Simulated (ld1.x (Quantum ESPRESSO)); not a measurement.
**Pseudopotential generation for Au: TM, PBEsol**

Task: generate the file, and judge it by its errors in other configurations, its logarithmic derivatives, its ghosts and its cutoff.

The numbers are computed with ld1.x (Quantum ESPRESSO) 7.5 (PBEsol, scalar-relativistic, spin-unpolarised reference atom).

### 1 The atom and the settings

The settings as typed:

```json
{
 "element": "gold (Au, Z = 79)",
 "type": "norm-conserving Troullier–Martins (Kleinman–Bylander form)",
 "frozen core": "[Xe] 4f14",
 "valence charge": "11",
 "reference configuration": "5d10 6s0 6p0 (charge +1)",
 "partial waves": "6s (bound, empty): rc 1.00 bohr; 6p (bound, empty): rc 3.20 bohr; 5d (bound): rc 2.20 bohr",
 "local potential": "all-electron potential smoothed inside 1.35 bohr (lloc = -1)",
 "core correction": "a·sin(br)/r model core inside 1.00 bohr"
}
```

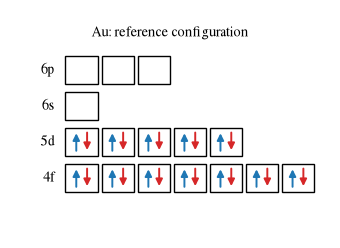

The outer shells as boxes. The arrows follow Hund's rule for the drawing; the calculation itself is spin-unpolarised.

An earlier all-electron run gives the scale for the radii.

All-electron outer shells of the reference configuration (PBEsol, scalar-relativistic, ld1.x):

```tsv
shell	level (eV)	outermost node (bohr)	outermost maximum (bohr)
4f	-89.65	–	0.37
5p	-68.37	0.52	0.96
5d	-15.36	0.56	1.21
6s	-13.22	1.11	2.24
6p	-6.61	1.31	2.98
```

### 2 The generation run

Au.in

```
 &input
   title='Au', zed=79., rel=1, dft='PBESOL', iswitch=3,
   config='[Xe] 4f14 5d10 6s0 6p0',
   nld=3, rlderiv=3.50, eminld=-3.0, emaxld=5.0, deld=0.02
 /
 &inputp
   pseudotype=2, tm=.true., lloc=-1, rcloc=1.35,
   nlcc=.true., rcore=1.00,
   file_pseudopw='Au.UPF', file_wfcaegen='ae.wfc', file_wfcncgen='nc.wfc', file_beta='beta', file_chi='chi'
 /
3
6S  1  0   0.00   0.00  1.00  1.00  0.0
6P  2  1   0.00   0.00  3.20  3.20  0.0
5D  3  2  10.00   0.00  2.20  2.20  0.0
 &test
   configts(1)='5d10 6s0 6p0'
 /
```

Started as:

```
$ ld1.x < Au.in > Au.out
```

What the program wrote to Au.out (without the banner and most projector matrices):

```text
     Program LD1 v.7.5
     --------------------------- All-electron run ----------------------------

     Au
     scalar relativistic calculation

     atomic number is 79.00
     dft =PBESOL   lsd =0 sic =0 latt =0  beta=0.20 tr2=1.0E-14
     Exchange-correlation= PBESOL
                           (   1   4  10   8   0   0   0)
     mesh =1279 r(mesh) = 100.03820 a.u. xmin = -7.00 dx = 0.01250
     1 Ry =  13.60569312 eV, c = 137.03599908

     n l     nl                  e(Ry)          e(Ha)          e(eV)
     1 0     1S 1( 2.00)     -5936.3828     -2968.1914    -80768.6022
     2 0     2S 1( 2.00)     -1047.9269      -523.9635    -14257.7724
     2 1     2P 1( 6.00)      -905.9985      -452.9992    -12326.7376
     3 0     3S 1( 2.00)      -247.7971      -123.8985     -3371.4509
     3 1     3P 1( 6.00)      -206.6411      -103.3206     -2811.4959
     4 0     4S 1( 2.00)       -54.2455       -27.1227      -738.0470
     4 1     4P 1( 6.00)       -40.7518       -20.3759      -554.4564
     3 2     3D 1(10.00)      -162.6964       -81.3482     -2213.5974
     5 0     5S 1( 2.00)        -8.5955        -4.2978      -116.9480
     5 1     5P 1( 6.00)        -5.0250        -2.5125       -68.3682
     4 2     4D 1(10.00)       -24.5638       -12.2819      -334.2074
     4 3     4F 1(14.00)        -6.5894        -3.2947       -89.6538
     5 2     5D 1(10.00)        -1.1287        -0.5643       -15.3565
     6 0     6S 1( 0.00)        -0.9720        -0.4860       -13.2242
     6 1     6P 1( 0.00)        -0.4861        -0.2430        -6.6134

     final scf error:  5.9E-15 reached in  33 iterations

     Etot =  -38012.537066 Ry,  -19006.268533 Ha, -517186.914144 eV

     Ekin =   42539.440741 Ry,   21269.720370 Ha,  578778.576342 eV
     Encl =  -94560.764801 Ry,  -47280.382401 Ha,-1286564.747364 eV
     Eh   =   14722.459059 Ry,    7361.229530 Ha,  200309.259977 eV
     Exc  =    -713.672064 Ry,    -356.836032 Ha,   -9710.003099 eV

     normalization and overlap integrals

     s(1S/1S) =  1.000000  <r> =   0.0169  <r2> =    0.0004  r(max) =   0.0104
     s(2S/2S) =  1.000000  <r> =   0.0711  <r2> =    0.0060  r(max) =   0.0604
     s(2P/2P) =  1.000000  <r> =   0.0643  <r2> =    0.0050  r(max) =   0.0501
     s(3S/3S) =  1.000000  <r> =   0.1839  <r2> =    0.0387  r(max) =   0.1704
     s(3P/3P) =  1.000000  <r> =   0.1852  <r2> =    0.0398  r(max) =   0.1683
     s(4S/4S) =  1.000000  <r> =   0.4071  <r2> =    0.1870  r(max) =   0.3841
     s(4P/4P) =  1.000000  <r> =   0.4337  <r2> =    0.2138  r(max) =   0.4038
     s(3D/3D) =  1.000000  <r> =   0.1677  <r2> =    0.0329  r(max) =   0.1378
     s(5S/5S) =  1.000000  <r> =   0.9271  <r2> =    0.9647  r(max) =   0.8441
     s(5P/5P) =  1.000000  <r> =   1.0735  <r2> =    1.3047  r(max) =   0.9565
     s(4D/4D) =  1.000000  <r> =   0.4585  <r2> =    0.2429  r(max) =   0.4088
     s(4F/4F) =  1.000000  <r> =   0.4988  <r2> =    0.3017  r(max) =   0.3746
     s(5D/5D) =  1.000000  <r> =   1.5740  <r2> =    2.9519  r(max) =   1.2129
     s(6S/6S) =  1.000000  <r> =   2.6254  <r2> =    7.8201  r(max) =   2.2379
     s(6P/6P) =  1.000000  <r> =   3.6391  <r2> =   15.1674  r(max) =   2.9834

     ------------------------ End of All-electron run ------------------------

     --------------------- Generating NC pseudopotential ---------------------

      Generating local potential from pseudized AE potential:
      Matching radius rcloc =   1.3500

      Local pseudo, rcloc= 1.357 Estimated cut-off energy=    13.55 Ry

      Computing core charge for nlcc:

       r > 1.01 : true rho core
       r < 1.01 : rho core = a sin(br)/r    a=  21.77  b=   2.47

      Integrated core pseudo-charge :  13.76

      Wfc   6S  rcut= 1.006  Using Troullier-Martins method

      Wfc   6P  rcut= 3.176  Using Troullier-Martins method

      Wfc   5D  rcut= 2.183  Using Troullier-Martins method

     ------------------- End of pseudopotential generation -------------------

     [... the all-electron block is printed once more ...]


     Computing logarithmic derivative in   3.48798

       Warning: n=1, l=0 expected 0 nodes, found 1
       Setting wfc to zero for this iteration
       (This warning will only be printed once per wavefunction)

     Computing logarithmic derivative in   3.48798
     Computing the partial wave expansion
     R is outside the sphere for l=    0 j= 0.00
     R is outside the sphere for l=    1 j= 0.00
     R is outside the sphere for l=    2 j= 0.00

     ---------------------- Testing the pseudopotential ----------------------

     Au
     scalar relativistic calculation

     atomic number is 79.00   valence charge is 11.00
     dft =PBESOL   lsd =0 sic =0 latt =0  beta=0.20 tr2=1.0E-14
     mesh =1279 r(mesh) = 100.03820 xmin = -7.00 dx = 0.01250

     n l     nl             e AE (Ry)        e PS (Ry)    De AE-PS (Ry)
     3 2     5D   1(10.00)       -1.12868       -1.12868        0.00000
     1 0     6S   1( 0.00)       -0.97196       -0.97196        0.00000
     2 1     6P   1( 0.00)       -0.48608       -0.48608        0.00000

     eps = 8.1E-15  iter =  5

     Etot =  -38012.537066 Ry,  -19006.268533 Ha, -517186.914144 eV
     Etotps =   -92.086484 Ry,     -46.043242 Ha,   -1252.900442 eV

     Ekin =      49.679335 Ry,      24.839667 Ha,     675.921780 eV
     Encl =    -165.239142 Ry,     -82.619571 Ha,   -2248.193059 eV
     Ehrt =      57.407404 Ry,      28.703702 Ha,     781.067518 eV
     Ecxc =     -39.645275 Ry,     -19.822638 Ha,    -539.401451 eV
     (Ecc =     -25.044950 Ry,     -12.522475 Ha,    -340.753904 eV)
     Epseu=       5.711195 Ry,       2.855598 Ha,      77.704770 eV

     ---------------------- End of pseudopotential test ----------------------
```

Wall time 2.8 s (1 thread of Intel Xeon 6975P-C, shared host). (Generation and the later configuration tests together.)

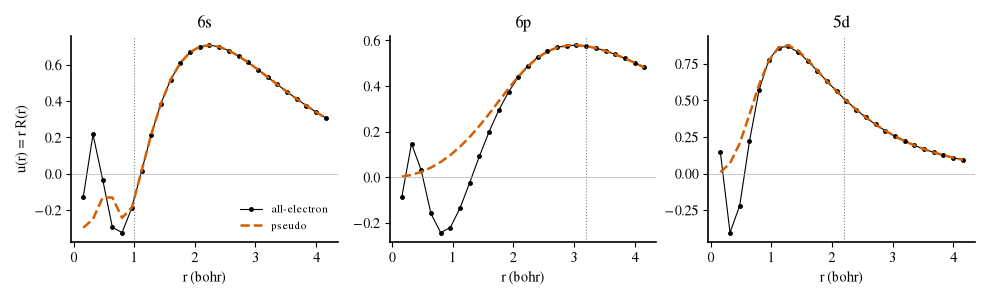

All-electron and pseudo partial waves (6s, 6p, 5d), with the matching radii dotted. The curves join 26 sampled radii, too few to resolve the innermost nodes.

(Part 1 of 2 ends here.)
